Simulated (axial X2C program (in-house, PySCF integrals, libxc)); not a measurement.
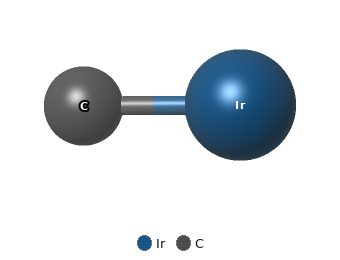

**Figure 1.** The molecule at the reference distance of 1.660 Å.

**Relativistic diatomic calculation, with input and output: IrC⁺**

IrC⁺. The reference is closed-shell IrC⁺; the roots are vertical excitation energies. The distance is the PBE0 minimum at charge 1. Computed at this level: EOM-EE-CCSD, two-component X2C with atomic mean-field Coulomb and Gaunt terms, Ir dyall-acv3z, C dyall-av3z (cores contracted) (axial X2C program (in-house, PySCF integrals, libxc)).

### Summary

- outcome: converged
- HF energy of the reference IrC⁺: −17862.29319 hartree
- MP2 energy of the reference IrC⁺: −17862.79581 hartree
- CCSD energy of the reference IrC⁺ (with the MP2 share of the virtual spinors left out of the coupled-cluster step): −17862.75840 hartree
- CCSD(T) energy of the reference IrC⁺: −17862.78251 hartree
- T1 diagnostic (spinor form; for a closed shell √2 times the usual value): 0.069
- hardware: 1 thread of Intel Xeon (Granite Rapids), 96 GiB of memory available, shared host
- wall time: 35 s
- peak memory: 0.77 GiB

### Input
```
{"zs": [77, 6], "q": 1, "bas": ["dyall-acv3z", "dyall-av3z"], "r0": 1.82, "eom": "ee", "thr": -2.0, "nmax": 88}
```

The line is the task of a batch: nuclear charges, charge, bases, a first guess of the distance and further settings. This report covers the levels named above. The log is that of the reference distance 1.66 Å.

Launched within a batch (the task file carries these settings):
```bash
python <driver script> task.json out
```

### The program's output
```
two-component X2C + atomic mean field  HF
basis functions 245  fitting functions 1225  grid points 5073
iter        total energy     max residual
   1     -17862.248566558     1.09e+00
   2     -17862.288239211     1.69e-02
   3     -17862.290888072     5.40e-02
   4     -17862.292035098     2.33e-02
   5     -17862.292613156     1.37e-02
   6     -17862.292981963     1.78e-02
   7     -17862.293157383     4.99e-03
   8     -17862.293179398     4.05e-04
   9     -17862.293184742     1.07e-03
  10     -17862.293188639     7.72e-04
  11     -17862.293190954     1.55e-04
  12     -17862.293191768     1.54e-04
  13     -17862.293191925     9.10e-05
  14     -17862.293191957     1.26e-05
  15     -17862.293191966     1.55e-05
  16     -17862.293191968     1.01e-05
  17     -17862.293191969     2.74e-06
  18     -17862.293191969     3.05e-06
  19     -17862.293191970     2.54e-06
  20     -17862.293191970     6.75e-07
converged
one-electron -24756.45988214  Coulomb 7115.43321651  exact exchange -352.41000927  xc functional 0.00000000  nuclear repulsion 147.27703099  atomic mean-field constant -16.13354806
correlated 12  virtual 318  natural virtual 88  E(MP2) -0.502620707  MP2 remainder -0.074034743
iter   CCSD correlation   residual
   1     -0.349186642   3.40e-01
   2     -0.382331724   1.79e-01
   3     -0.387904855   5.19e-02
   4     -0.389962911   2.97e-02
   5     -0.390962226   1.44e-02
   6     -0.391031684   6.35e-03
   7     -0.391064614   3.47e-03
   8     -0.391161529   1.55e-03
   9     -0.391169565   6.80e-04
  10     -0.391172070   3.05e-04
  11     -0.391174549   1.38e-04
  12     -0.391171320   6.54e-05
  13     -0.391173383   3.09e-05
  14     -0.391172671   1.47e-05
  15     -0.391172666   7.46e-06
(T) -0.02410871107649507  T1 0.0694  D1 0.1379  max T2 0.067
EOM-EE-CCSD roots
2*Omega      energy/Eh   energy/eV  one-particle weight
    0       0.10165117      2.7661      0.938
    0       0.12684299      3.4516      0.901
    0       0.13397817      3.6457      0.921
    0       0.14130467      3.8451      0.907
    0       0.14932135      4.0632      0.953
    2       0.03663007      0.9968      0.953
    2       0.10260364      2.7920      0.937
    2       0.11292342      3.0728      0.911
    2       0.13470726      3.6656      0.900
    4       0.01585345      0.4314      0.953
    4       0.06374286      1.7345      0.929
    4       0.09435750      2.5676      0.914
    6       0.00518473      0.1411      0.956
```

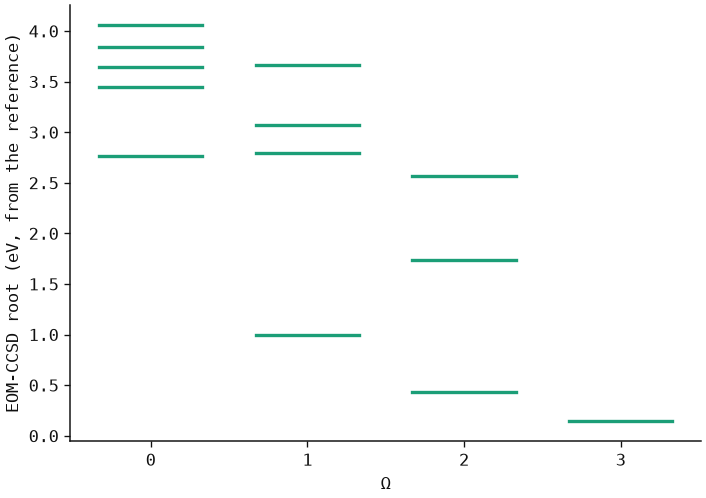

**Figure 2.** EOM-CCSD roots by Ω at 1.66 Å. The lowest has Ω = 3 and lies at 0.141 eV, with one-particle weight 0.96.
